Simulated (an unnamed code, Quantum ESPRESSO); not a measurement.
# 1T-ZrSSe, 1 layer: the energy at a withheld member of a series

**Set-up.** Quantum ESPRESSO 7.5, PBE, GBRV ultrasoft. Cell and atoms are first relaxed; each strained cell is then held and the atoms relax in it. A periodic run with 15 Å of vacuum in the starting cell and a dipole correction gives the vacuum levels, and bands follow along a path. The bands are repeated with spin-orbit coupling and fully relativistic files. The series steps biaxial strain. Energies count from the lowest.

| biaxial strain | energy (eV) |
| --- | --- |
| -4 % | 0.1102 |
| -3 % | 0.0607 |
| -2 % | 0.0264 |
| -1 % | 0.0065 |
| 0 % | 0.0000 |
| 1 % | 0.0061 |
| 2 % | 0.0241 |
| 4 % | 0.0926 |

To predict: What is the energy at 3 %?

**Worked estimate.** The rows at 2 % and 4 % give a slope of (0.0926 − (0.0241))/(4 − (2)) = 0.03425, so a straight line gives 0.0583 eV. A parabola through these and the row at 1 % gives 0.0529 eV.

**The withheld run.** 0.0532 eV. The line misses by +0.0052 and the parabola by −0.0003 eV. The parabola does better.

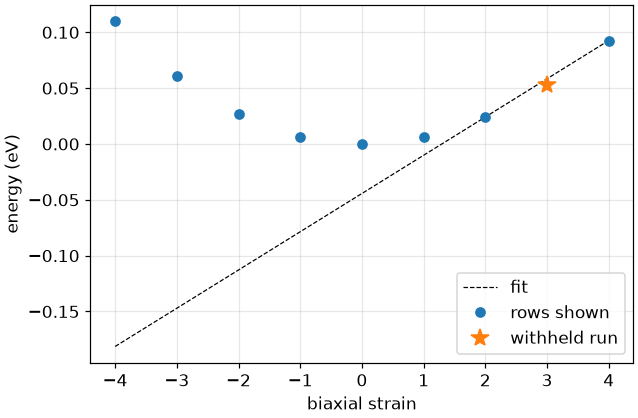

The rows shown, the fit and the withheld run.

Caveats: Semilocal gaps are too small; the 1×1 cell can't ripple over many cells under compression as a free sheet would. These values are without spin-orbit coupling.

Measured cost of this study's runs, whether or not they are used above (ZrSeS, 3 atoms), all on 4 MPI ranks of Arm Neoverse V1, shared host:

| program | run | level | k-mesh | cutoff | runs | wall time |
| --- | --- | --- | --- | --- | --- | --- |
| Quantum ESPRESSO's pw.x | relaxation of atoms | PBE | 12×12×1 | 50 Ry | 9 | 27 s to 2.5 min each |
| Quantum ESPRESSO's pw.x | SCF | PBE | 12×12×1 | 40 Ry | 9 | 51 to 64 s each |
| Quantum ESPRESSO's pp.x | post-processing | PBE | – | – | 9 | 1.1 to 1.2 s each |
| Quantum ESPRESSO's pw.x | bands at fixed density | PBE | – | 40 Ry | 9 | 26 to 27 s each |
| Quantum ESPRESSO's pw.x | SCF | PBE, spin-orbit | 6×6×1 | 78 Ry | 9 | 52 to 75 s each |
| Quantum ESPRESSO's pw.x | bands at fixed density | PBE, spin-orbit | – | 78 Ry | 9 | 2.2 to 3.1 min each |

Each time is that of one step. Some steps read the files of earlier runs, which need not all be listed here.
